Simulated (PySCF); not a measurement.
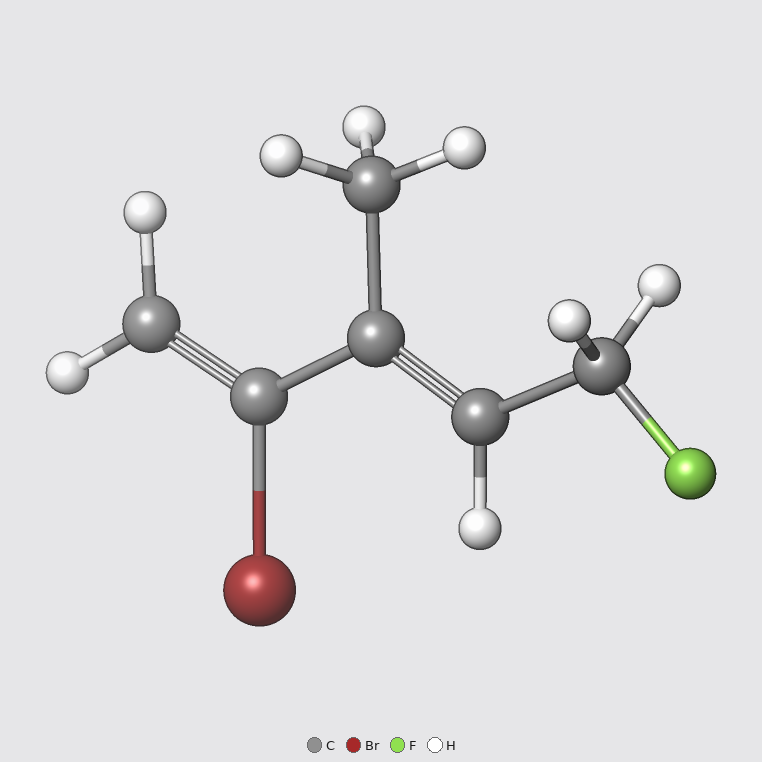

Ball-and-stick drawing of a structure. Double and triple bonds are drawn as two and three sticks.

Identify the structure.

The molecule is C₆H₈BrF. SMILES: `C=C(Br)/C(C)=C/CF`. It has no ring. Among its groups: alkene, C–F bond, C–Br bond. Coordination: 4 C trigonal planar; 2 C tetrahedral.

More results for the same structure follow; atom numbers are the same in all pictures, views and colours differ. The geometry was computed by an optimisation with PBE0-D3(BJ)/def2-SVP. No frequency run is at hand to confirm it as a minimum.

### Shape

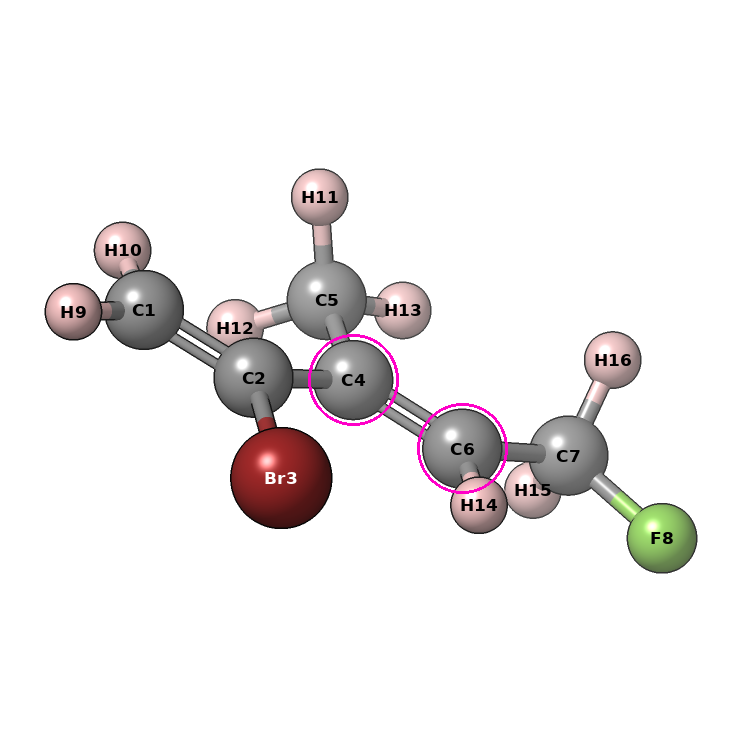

Atoms fade into the background with distance from the viewer. Circles mark the stereogenic atoms. No frequency run is at hand to confirm it as a minimum.

Give the R/S and E/Z labels.

C4=C6: E.

### NMR shielding

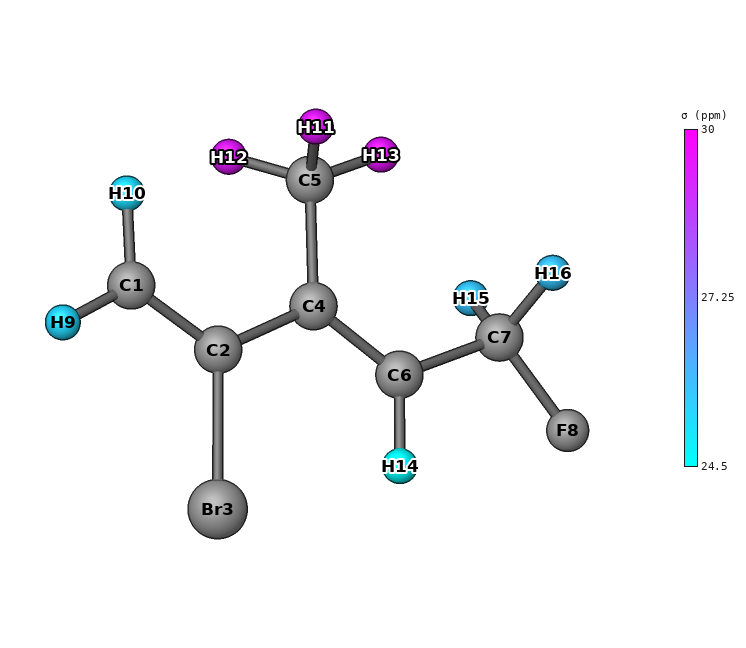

Atoms are coloured by their isotropic NMR shieldings (H only, the others grey). No frequency run is at hand to confirm it as a minimum. Level of theory: GIAO PBE0/pcSseg-1 NMR shielding, non-relativistic, IEF-PCM dichloromethane (PySCF 2.14.0).

Which H atom is the most shielded (lowest chemical shift)?

H13 (29.53 ppm).

Which H atom is the least shielded (highest chemical shift)?

H14 (24.56 ppm).

How wide is the range of H shifts?

4.97 ppm.

Give the isotropic NMR shieldings of the H atoms atom by atom.

```json
{"atom": "H9", "σ (ppm)": "25.30"}
{"atom": "H10", "σ (ppm)": "25.22"}
{"atom": "H11", "σ (ppm)": "29.44"}
{"atom": "H12", "σ (ppm)": "29.41"}
{"atom": "H13", "σ (ppm)": "29.53"}
{"atom": "H14", "σ (ppm)": "24.56"}
{"atom": "H15", "σ (ppm)": "25.68"}
{"atom": "H16", "σ (ppm)": "25.70"}
```

### Polarisability

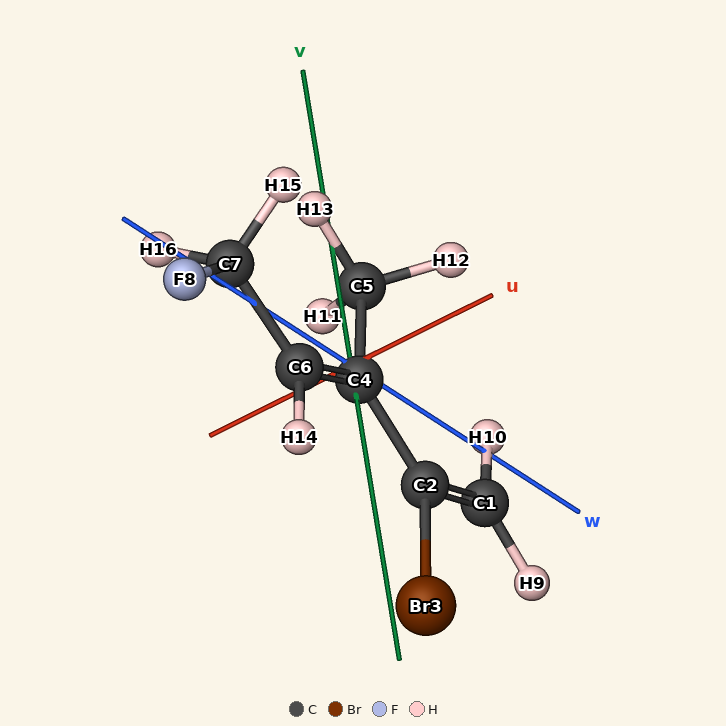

The lines u, v and w are the principal axes of the static dipole polarisability. No frequency run is at hand to confirm it as a minimum. Method: CAM-B3LYP/def2-SVPD (PySCF 2.14.0).

Along which axis is the molecule most polarisable, and along which least?

Most along w (close to the long direction C1···F8), least along u.

Give the three principal values.

u 65.7, v 103.2, w 127.2 bohr³; mean 98.7, anisotropy 53.7 bohr³.

### Charges

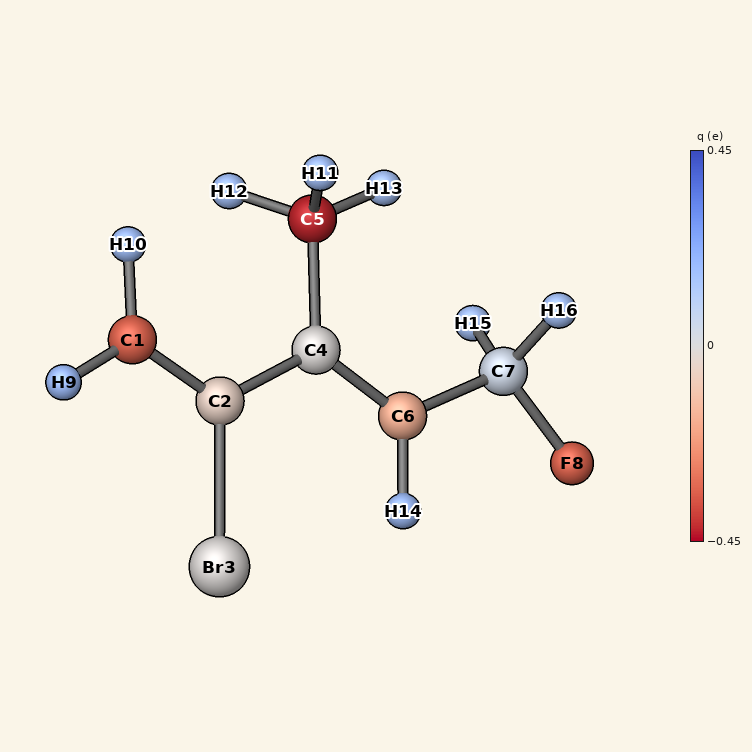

Atoms are coloured by their IAO charges. No frequency run is at hand to confirm it as a minimum. Level of theory: PBE0/pcSseg-1 in cyclohexane (IEF-PCM) (PySCF 2.14.0).

Give the IAO charges atom by atom.

```
atom  value (e)
  C1      −0.32
  C2      −0.05
 Br3      −0.01
  C4      −0.01
  C5      −0.42
  C6      −0.16
  C7       0.04
  F8      −0.32
  H9       0.17
 H10       0.16
 H11       0.16
 H12       0.16
 H13       0.15
 H14       0.17
 H15       0.15
 H16       0.15
```

Wall-clock times with 16 atoms in the input: PBE0/pcSseg-1 NMR shielding (2 runs), 53 to 58 s each; TDDFT CAM-B3LYP/def2-SVPD, 1.8 min; PBE0-D3(BJ)/def2-SVP geometry optimisation, 3.2 min. They ran on one thread (processor not recorded). Each time covers all that its run computed.
